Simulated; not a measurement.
# The potential across 1T-VSeTe bilayer, like faces together

1T-VSeTe bilayer, like faces together between vacuum on both sides (LDA, 12 × 12 k-points in the plane). The curve is the electrostatic potential energy of an electron, averaged over planes parallel to the surface; zero is the Fermi level.

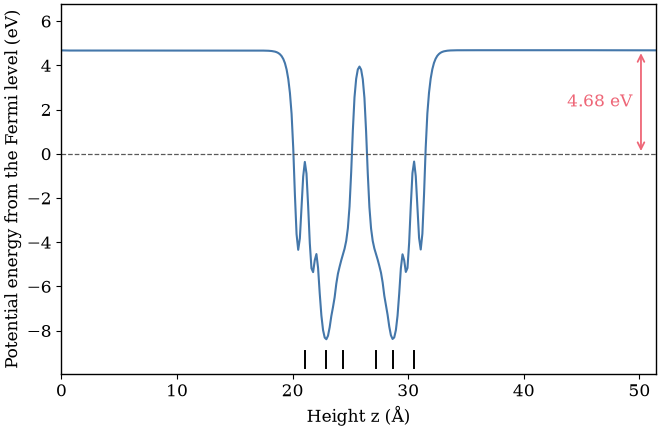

Away from the layers the potential is flat, and its height above the Fermi level is the work function: 4.68 eV on both faces. The ticks at the foot mark the six atomic layers, 9.4 Å from the first to the last. Near the atoms the curve depends on how their cores are smoothed; only its flat parts count here. The sheet is a model: the run doesn't tell whether it can be made.

Values given without a source come from calculations.

Run time: 3.8 min on 4 threads of Intel Xeon Platinum 8488C (Sapphire Rapids), shared host (cell relaxation, LDA, spin-polarised, VTeSe, 6 atoms, k-mesh 12×12×1, cutoff 420 eV).
